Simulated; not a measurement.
# CH3O3S: relaxing the atoms, batch in weak fields and harmonic vibrations

Aim: for CH3O3S, 3 runs in a chain (relaxing the atoms, batch in weak fields and harmonic vibrations).

Method: DFT PBE+D3(BJ), Gaussian basis def2-TZVPP.

## 1. The structure to begin with

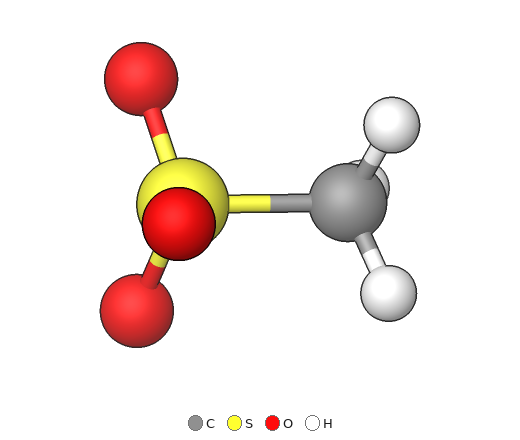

The starting structure, seen from a chosen angle (carbon grey, sulfur yellow, oxygen red, hydrogen white).

As a file:

```xyz
8

C    -0.8661   -0.1295    0.0203
S     0.8837    0.1321   -0.0207
O     1.3080   -0.6595   -1.1733
O     0.9963    1.5794   -0.1880
O     1.3232   -0.3775    1.2764
H    -1.0605   -1.1970    0.1444
H    -1.2868    0.4283    0.8597
H    -1.2978    0.2236   -0.9187
```

## 2. Relaxing the atoms: CH3O3S, charge -1

Contents of input.yaml:

```yaml
relax:
  f_tol: 0.001
  max_steps: 200
crystal:
  periodic: [false, false, false]
  atoms:
    - { symbol: C, position_ang: [-0.8661, -0.1295, 0.02026] }
    - { symbol: S, position_ang: [0.88369, 0.13213, -0.02067] }
    - { symbol: O, position_ang: [1.30804, -0.65948, -1.17327] }
    - { symbol: O, position_ang: [0.99633, 1.57937, -0.18797] }
    - { symbol: O, position_ang: [1.32318, -0.37749, 1.27637] }
    - { symbol: H, position_ang: [-1.06052, -1.197, 0.14435] }
    - { symbol: H, position_ang: [-1.28681, 0.42834, 0.85965] }
    - { symbol: H, position_ang: [-1.29781, 0.22363, -0.91872] }
total_charge: -1
basis:
  gaussian: { orbitals: def2-TZVPP }
hamiltonian:
  xc: pbe
  dispersion: d3bj
```

The run is started by

```bash
$ dft run input.yaml --threads 4 --pin off --max-ram 12288MiB --backend cpu --events-out ev --progress --plain --runs-dir out
```

The log of the run (excerpt; [...] marks lines left out):

```text
Warning: RAYON_NUM_THREADS=4 ignored (pool sized by the plan → 4); use --threads N
[...]
Functional definition: PBE
[...]
1094 factors; their error is unknown
[...]
mean field -18055.61505371 eV, -663.5316146882 hartree, gradient 2.2e-5 eV, S^2 0.000000; 0 other end points of the search recorded, 0 dependent functions left out
[...]
reference -18055.61508657 eV, -663.5316158961 hartree; 25, 25 occupied and 183, 183 virtual orbitals, 1094 factors
relax step   1: F+E_penalty+E_count = -18055.78786986 eV  Δ(F+E_penalty+E_count) = +0.000e0 eV  max|allowed force component| = 9.778e-1 eV/Å  Δτ_max = 0.0000 Å  (30 SCF iters, accepted)
[...]
relax step   5: F+E_penalty+E_count = -18055.85736911 eV  Δ(F+E_penalty+E_count) = -1.217e-5 eV  max|allowed force component| = 1.177e-3 eV/Å  Δτ_max = 0.0004 Å  (35 SCF iters, accepted)
[...]
relax step   6: F+E_penalty+E_count = -18055.85736916 eV  Δ(F+E_penalty+E_count) = -5.224e-8 eV  max|allowed force component| = 1.239e-4 eV/Å  Δτ_max = 0.0000 Å  (36 SCF iters, accepted)
1094 factors; their error is unknown
[...]
mean field -18055.68665301 eV, -663.5342459140 hartree, gradient 9.3e-6 eV, S^2 0.000000; 1 other end points of the search recorded, 0 dependent functions left out
[...]
reference -18055.68668632 eV, -663.5342471381 hartree; 25, 25 occupied and 183, 183 virtual orbitals, 1094 factors
Total energy: -18055.85740247 eV, -663.5405208411 hartree
Atom 0 at    -0.904818    -0.135296     0.021160 Å, force    -0.000124    -0.000015     0.000005 eV/Å
Atom 1 at     0.897952     0.134261    -0.021011 Å, force    -0.000029    -0.000011    -0.000013 eV/Å
Atom 2 at     1.353793    -0.658714    -1.182453 Å, force     0.000000     0.000046     0.000065 eV/Å
Atom 3 at     1.039827     1.596044    -0.190155 Å, force     0.000006    -0.000069     0.000010 eV/Å
Atom 4 at     1.369002    -0.374729     1.284587 Å, force    -0.000008     0.000026    -0.000065 eV/Å
Atom 5 at    -1.096498    -1.208533     0.145901 Å, force     0.000041     0.000055    -0.000006 eV/Å
Atom 6 at    -1.324069     0.426452     0.865436 Å, force     0.000060    -0.000020    -0.000041 eV/Å
Atom 7 at    -1.335190     0.220516    -0.923464 Å, force     0.000053    -0.000011     0.000043 eV/Å
Dipole moment:    -0.680358    -0.101729     0.015917 e Å
```

Run time: 8.7 s. Hardware: 4 threads of Intel Xeon 6975P-C (Granite Rapids), shared host; peak memory 0.46 GiB.

Relaxation path:

```csv
step,energy from step 1 (eV),largest force component (eV/Å)
1,0.0000,0.9778
2,-0.0513,0.5470
3,0.0042,2.2467
4,-0.0695,0.0264
5,-0.0695,0.0012
6,-0.0695,0.0001
```

Step 1 is the start. Step 3 was tried and not accepted.

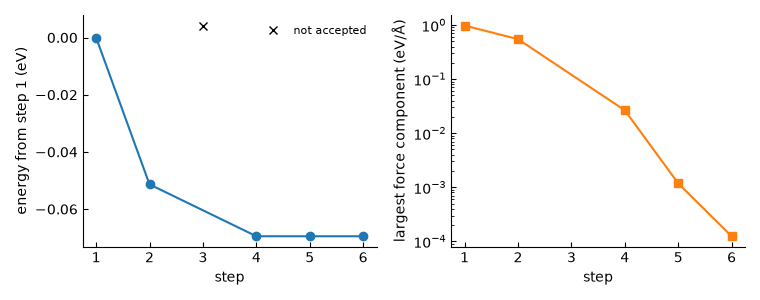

Energy and largest force along the relaxation.

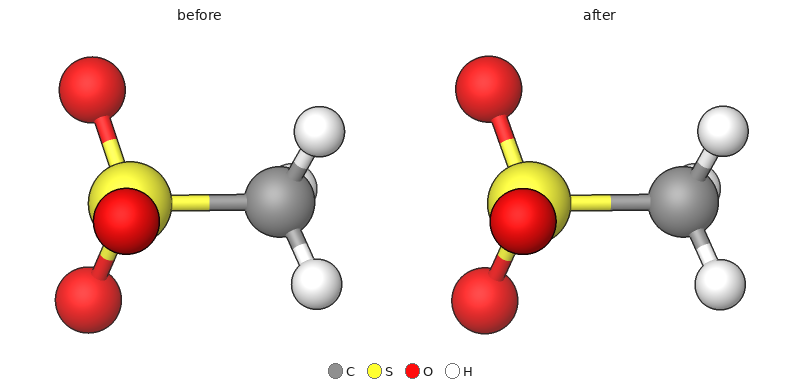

The structure before (left) and after (right) the relaxation, drawn at the same scale.

Before: Bond lengths: C1–S2 1.770 Å, S2–O3 1.461 Å, S2–O4 1.461 Å, S2–O5 1.461 Å, C1–H6 1.092 Å, C1–H7 1.092 Å, C1–H8 1.092 Å. Angles: C1–S2–O3 103.0°, C1–S2–O4 103.0°, C1–S2–O5 103.0°, O3–S2–O4 115.1°, O3–S2–O5 115.1°, O4–S2–O5 115.1°, S2–C1–H6 108.9°, S2–C1–H7 108.9°, S2–C1–H8 108.9°, H6–C1–H7 110.1°, H6–C1–H8 110.1°, H7–C1–H8 110.1°.

After: Bond lengths: C1–S2 1.823 Å, S2–O3 1.478 Å, S2–O4 1.478 Å, S2–O5 1.478 Å, C1–H6 1.097 Å, C1–H7 1.097 Å, C1–H8 1.097 Å. Angles: C1–S2–O3 104.1°, C1–S2–O4 104.1°, C1–S2–O5 104.1°, O3–S2–O4 114.3°, O3–S2–O5 114.3°, O4–S2–O5 114.3°, S2–C1–H6 108.7°, S2–C1–H7 108.7°, S2–C1–H8 108.7°, H6–C1–H7 110.3°, H6–C1–H8 110.3°, H7–C1–H8 110.3°.

## 3. Batch in weak fields

It takes final geometries of earlier steps.

Contents of input.yaml:

```yaml
total_charge: -1
hamiltonian:
  xc: pbe
  dispersion: d3bj
batch:
  members: [f0p.yaml, f0m.yaml, f1p.yaml, f1m.yaml, f2p.yaml, f2m.yaml]
output:
  forces: true
scf:
  lower_state_search: "off"
# f0m.yaml, one of 6 members:
crystal:
  periodic: [false, false, false]
  atoms:
    - { symbol: C, position_ang: [-0.90481834, -0.1352964, 0.02116039] }
    - { symbol: S, position_ang: [0.89795234, 0.13426102, -0.02101139] }
    - { symbol: O, position_ang: [1.35379323, -0.6587145, -1.1824533] }
    - { symbol: O, position_ang: [1.03982683, 1.59604362, -0.19015516] }
    - { symbol: O, position_ang: [1.36900236, -0.37472916, 1.28458702] }
    - { symbol: H, position_ang: [-1.0964975, -1.20853293, 0.14590058] }
    - { symbol: H, position_ang: [-1.3240687, 0.426452, 0.86543576] }
    - { symbol: H, position_ang: [-1.33519021, 0.22051634, -0.92346391] }
basis:
  gaussian:
    orbitals: def2-TZVPP
    point_charges:
      - { charge: 2.500062, position_ang: [60.0, 0.0, 0.0] }
      - { charge: -2.500062, position_ang: [-60.0, 0.0, 0.0] }
```

The log of the run (excerpt; [...] marks lines left out):

```text
Warning: RAYON_NUM_THREADS=4 ignored (pool sized by the plan → 4); use --threads N
[...]
[... 1 set-up line as earlier in the session ...]
[...]
Member 1: Total energy: -18055.88548773 eV, -663.5415529553 hartree
Member 1: Atom 0 at    -0.904818    -0.135296     0.021160 Å, force     0.009972     0.001502    -0.000233 eV/Å
Member 1: Atom 1 at     0.897952     0.134261    -0.021011 Å, force    -0.039135     0.000257    -0.000055 eV/Å
Member 1: Atom 2 at     1.353793    -0.658714    -1.182453 Å, force     0.016330    -0.003683    -0.005786 eV/Å
Member 1: Atom 3 at     1.039827     1.596044    -0.190155 Å, force     0.014288     0.004250    -0.000498 eV/Å
Member 1: Atom 4 at     1.369002    -0.374729     1.284587 Å, force     0.016458    -0.002333     0.006573 eV/Å
Member 1: Atom 5 at    -1.096497    -1.208533     0.145901 Å, force     0.000143     0.001982    -0.000235 eV/Å
[...]
Member 5: Atom 0 at    -0.904818    -0.135296     0.021160 Å, force    -0.000351    -0.000064    -0.000066 eV/Å
Member 5: Atom 1 at     0.897952     0.134261    -0.021011 Å, force    -0.000073    -0.000005    -0.040804 eV/Å
Member 5: Atom 2 at     1.353793    -0.658714    -1.182453 Å, force    -0.004277     0.006425     0.021934 eV/Å
Member 5: Atom 3 at     1.039827     1.596044    -0.190155 Å, force    -0.000277    -0.001872     0.012595 eV/Å
Member 5: Atom 4 at     1.369002    -0.374729     1.284587 Å, force     0.004837    -0.004520     0.024242 eV/Å
Member 5: Atom 5 at    -1.096497    -1.208533     0.145901 Å, force    -0.000120    -0.000424    -0.001011 eV/Å
Member 5: Atom 6 at    -1.324069     0.426452     0.865436 Å, force    -0.001534     0.001489     0.001270 eV/Å
Member 5: Atom 7 at    -1.335190     0.220516    -0.923464 Å, force     0.001794    -0.001030     0.001835 eV/Å
Member 5: Dipole moment:    -0.680330    -0.101726     0.006729 e Å
Member 5: Checks for a lower state left out: stability, starts, cluster_reference, orbital_swaps, neighbouring_geometries, increment
```

Run time: 6.5 s. Hardware: 4 threads of Intel Xeon 6975P-C (Granite Rapids), shared host; peak memory 0.76 GiB.

## 4. Harmonic vibrations

It takes the final geometry of step 3.

Contents of input.yaml:

```yaml
crystal:
  periodic: [false, false, false]
  atoms:
    - { symbol: C, position_ang: [-0.90481834, -0.1352964, 0.02116039] }
    - { symbol: S, position_ang: [0.89795234, 0.13426102, -0.02101139] }
    - { symbol: O, position_ang: [1.35379323, -0.6587145, -1.1824533] }
    - { symbol: O, position_ang: [1.03982683, 1.59604362, -0.19015516] }
    - { symbol: O, position_ang: [1.36900236, -0.37472916, 1.28458702] }
    - { symbol: H, position_ang: [-1.0964975, -1.20853293, 0.14590058] }
    - { symbol: H, position_ang: [-1.3240687, 0.426452, 0.86543576] }
    - { symbol: H, position_ang: [-1.33519021, 0.22051634, -0.92346391] }
total_charge: -1
basis:
  gaussian: { orbitals: def2-TZVPP }
hamiltonian:
  xc: pbe
  dispersion: d3bj
phonons: {}
```

The run is started by

```bash
$ dft run input.yaml --threads 4 --pin off --max-ram 12288MiB --backend cpu --events-out ev --progress --plain --runs-dir out
```

The log of the run (excerpt; [...] marks lines left out):

```text
Warning: RAYON_NUM_THREADS=4 ignored (pool sized by the plan → 4); use --threads N
[...]
[... 1 set-up line as earlier in the session ...]
[...]
1094 factors; their error is unknown
[...]
mean field -18055.68665299 eV, -663.5342459135 hartree, gradient 4.7e-5 eV, S^2 0.000000; 0 other end points of the search recorded, 0 dependent functions left out
[...]
reference -18055.68668630 eV, -663.5342471376 hartree; 25, 25 occupied and 183, 183 virtual orbitals, 1094 factors
[...]
1094 factors; their error is unknown
mean field -18055.68648885 eV, -663.5342398813 hartree, gradient 1.5e-6 eV, S^2 0.000000; 0 other end points of the search recorded, 0 dependent functions left out
[...]
reference -18055.68652216 eV, -663.5342411055 hartree; 25, 25 occupied and 183, 183 virtual orbitals, 1094 factors
[...]
1094 factors; their error is unknown
[...]
Total energy: -18055.85740246 eV, -663.5405208407 hartree
Atom 0 at    -0.904818    -0.135296     0.021160 Å, force    -0.000125    -0.000017     0.000006 eV/Å
Atom 1 at     0.897952     0.134261    -0.021011 Å, force    -0.000023    -0.000014    -0.000013 eV/Å
Atom 2 at     1.353793    -0.658714    -1.182453 Å, force    -0.000002     0.000049     0.000066 eV/Å
Atom 3 at     1.039827     1.596044    -0.190155 Å, force     0.000007    -0.000070     0.000009 eV/Å
Atom 4 at     1.369002    -0.374729     1.284587 Å, force    -0.000009     0.000028    -0.000064 eV/Å
Atom 5 at    -1.096497    -1.208533     0.145901 Å, force     0.000042     0.000056    -0.000006 eV/Å
Atom 6 at    -1.324069     0.426452     0.865436 Å, force     0.000059    -0.000021    -0.000041 eV/Å
Atom 7 at    -1.335190     0.220516    -0.923464 Å, force     0.000053    -0.000011     0.000044 eV/Å
Dipole moment:    -0.680358    -0.101729     0.015917 e Å
Vibrations: 211.64 302.09 302.18 491.40 491.40 510.54 697.45 900.36 900.65 995.56 1201.35 1201.36 1237.13 1405.52 1405.60 2968.65 3065.34 3065.36 cm⁻¹, zero-point energy 1.323753 eV
```

Run time: 21 s. Hardware: 4 threads of Intel Xeon 6975P-C (Granite Rapids), shared host; peak memory 0.27 GiB.

Harmonic frequencies from the force constants, with rigid motions projected out (i: imaginary):

| mode | cm⁻¹ | IR (km/mol) |
| --- | --- | --- |
| 1 | 212 | 0.0 |
| 2 | 302 | 0.4 |
| 3 | 302 | 0.4 |
| 4 | 492 | 12.8 |
| 5 | 492 | 12.8 |
| 6 | 511 | 15.1 |
| 7 | 698 | 115.9 |
| 8 | 901 | 0.2 |
| 9 | 901 | 0.2 |
| 10 | 996 | 120.1 |
| 11 | 1202 | 310.2 |
| 12 | 1202 | 310.1 |
| 13 | 1237 | 15.6 |
| 14 | 1406 | 0.2 |
| 15 | 1406 | 0.2 |
| 16 | 2969 | 32.0 |
| 17 | 3066 | 29.2 |
| 18 | 3066 | 29.2 |

## 5. Results

| step | energy above the lowest (eV) | charge | 2S+1 typed | ⟨S²⟩ | dipole (D) | time |
| --- | --- | --- | --- | --- | --- | --- |
| 2 | 0.000 | -1 | 1 | 0.00 | n/a | 8.7 s |
| 4 | 0.000 | -1 | 1 | 0.00 | n/a | 21 s |

| quantity | value |
| --- | --- |
| mean polarisability (step 3) | 6.89 Å³ |
| harmonic frequencies (step 4) | 212 to 3066 cm⁻¹ |
| zero-point energy (step 4) | 1.324 eV |

What this shows: In step 4 all modes are real: a minimum.
